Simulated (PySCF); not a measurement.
Run report: Nb²⁺, atomic calculation

- system: Nb²⁺, configuration 1s2 2s2 2p6 3s2 3p6 3d10 4s2 4p6 4d2 5s1, multiplicity 4.
- method: unrestricted PBE0, ANO-RCC-VTZP, spin-free X2C-1e, Gaussian nucleus (PySCF)

## Input file
```python
from pyscf import gto, scf, dft, mp, cc
import basis_set_exchange as bse
mol = gto.M(atom="Nb 0 0 0", charge=2, spin=3, symmetry="D2h",
            basis=gto.basis.parse(bse.get_basis("ANO-RCC-VTZP", elements=["Nb"], fmt="nwchem")),
            nucmod="G")
mf = dft.UKS(mol, xc="PBE0").sfx2c1e()
mf.irrep_nelec = {'Ag': (8, 6), 'B1g': (2, 1), 'B2g': (1, 1), 'B3g': (1, 1), 'B1u': (3, 3), 'B2u': (3, 3), 'B3u': (3, 3)}
mf.kernel()
```

The script is an equivalent of what the driver set up; the driver started from orbitals of its own, so the log can be shorter than this script's would be, and it computed the properties (radii, ⟨L²⟩, response) afterwards. It held the occupations shell by shell, which the script's counts by irreducible representation don't always enforce.

Hardware: 1 CPU thread, shared host.

## The program's output (extracts)
```
damping factor = 0
level_shift factor = 0
DIIS = <class 'pyscf.scf.diis.CDIIS'>
diis_start_cycle = 1
diis_space = 10
diis_damp = 0
SCF conv_tol = 1e-09
SCF conv_tol_grad = None
number electrons alpha = 21  beta = 18
XC functionals = PBE0
    C. Adamo and V. Barone.,  J. Chem. Phys. 110, 6158 (1999)
    M. Ernzerhof and G. E. Scuseria.,  J. Chem. Phys. 110, 5029 (1999)
cycle= 1 E= -3818.02234709388  delta_E= -0.00668  |g|= 0.0232  |ddm|= 0.0674
cycle= 2 E= -3818.02244061702  delta_E= -9.35e-05  |g|= 0.00319  |ddm|= 0.0101
cycle= 3 E= -3818.02244320083  delta_E= -2.58e-06  |g|= 0.000969  |ddm|= 0.00199
cycle= 4 E= -3818.02244339666  delta_E= -1.96e-07  |g|= 0.000237  |ddm|= 0.00046
cycle= 5 E= -3818.02244340737  delta_E= -1.07e-08  |g|= 1.57e-06  |ddm|= 9.19e-05
cycle= 6 E= -3818.02244340737  delta_E= -5e-12  |g|= 5.59e-08  |ddm|= 8.03e-07
converged SCF energy = -3818.02244340737  <S^2> = 3.751453  2S+1 = 4.0007265
```

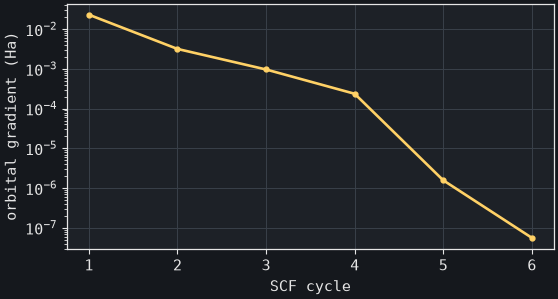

Convergence: orbital gradient against the SCF cycle. The residual falls at every step. It goes from 0.023 to 5.6×10⁻⁸ in 6 steps.

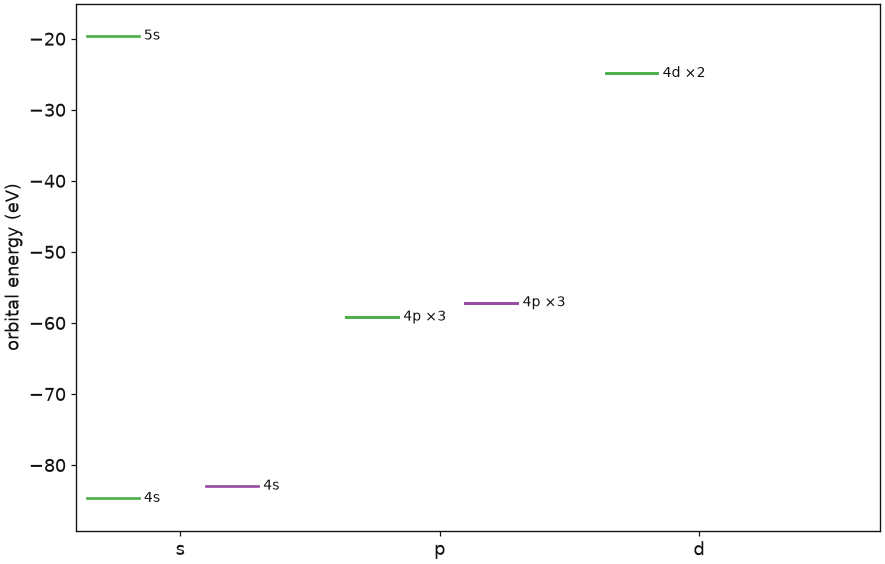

Orbital energies of the mean field, from the top down to −84.7 eV, by angular momentum, α spin at the left of each column and β at the right; ×n counts the orbitals under one label. Empty levels that the record names by l alone aren't drawn. The highest filled orbital is 5s α at −19.6 eV, the lowest empty one d α at −20.9 eV.

## Results in brief

| quantity | value |
| --- | --- |
| outcome | converged |
| total energy | −3818.0224 hartree |
| ⟨S²⟩ | 3.751 |
| ⟨L²⟩ | 12.01 |
| SCF iterations | 6 |
| CPU time | 1.8 s (integrals apart) |

## Notes

The driver held the occupations shell by shell, and empty d levels lie below the filled 5s. The script shown fixes the counts by irreducible representation only, so by itself it can fall to another configuration. This is not the ground configuration of the species.
